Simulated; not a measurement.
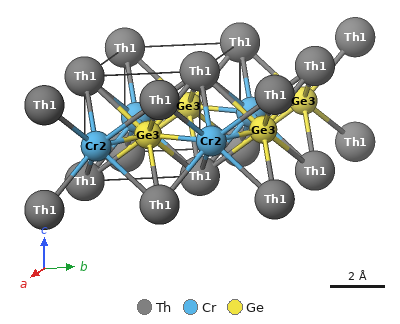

Solid ThCrGe (built on the BaPtSb type) (coarse preliminary run), before the relaxation. A ball-and-stick model of the cell of the calculation, repeated 2 × 2 × 1 with one cell outlined, seen slightly off an axis.

Case: volume 22.642 Å^3/atom.

All numbers below come from an electronic-structure code, DFT PBEsol, scalar-relativistic, plane waves, PAW.

Input file:
```yaml
crystal:
  lattice:
    - [4.3889697979, 0.0, 0.0]
    - [-2.194484899, 3.8009593414, 0.0]
    - [0.0, 0.0, 4.0717273575]
  atoms:
    - { symbol: Th, position: [0.0, 0.0, 0.0] }
    - { symbol: Cr, position: [0.6666666667, 0.3333333333, 0.5], spin: 3.57 }
    - { symbol: Ge, position: [0.3333333333, 0.6666666667, 0.5] }
basis:
  ecutwfc: 420
  ecutrho_ratio: 4
kpoints:
  mp_grid: { grid: [6, 6, 4] }
hamiltonian:
  xc: pbesol
scf:
  occupations: { method: gaussian, width: 0.05 }
output:
  forces: true
  stress: true
  eigenvalues: true
  populations: true
magnetization:
  spin_polarized: true
relax:
  f_tol: 0.04
  max_steps: 40
  cell: { stress_tol: 0.4, fix: [volume] }
```

Launched with:
```bash
dft run input.yaml --threads 4 --pin off --max-ram 4096MiB --backend cpu --events-out ev --progress --plain --runs-dir out
```

> Where does the relaxation end?

No atom moves by more than 0.005 Å relative to the cell. The drawn cell changes at constant volume: a = b 4.389 → 4.403 Å (+0.3 %), c 4.072 → 4.046 Å (−0.6 %). Some distances before and after: Cr2–Ge3 2.534 → 2.542 Å. The space group stays P-6m2 (No. 187). Over 1 accepted move (2 points after the start) the energy falls by 0.4 meV per atom. All forces vanish by symmetry, so only the cell relaxes. The pressure goes from −4.20 to −4.36 GPa. The SCF was repeated once at an unchanged geometry on a basis and grid sized afresh for the cell, which shifted the energy by less than 0.05 meV per atom at most. The run took about 30 core-seconds on a shared host.

Final geometry:

```
CELL_PARAMETERS angstrom
4.40269 0.00000 0.00000
-2.20134 3.81284 0.00000
0.00000 0.00000 4.04640
ATOMIC_POSITIONS crystal
Th 0.00000 0.00000 0.00000
Cr 0.66667 0.33333 0.50000
Ge 0.33333 0.66667 0.50000
```

Limits of the set-up: the k-point mesh is coarse for a cell with partly filled bands.
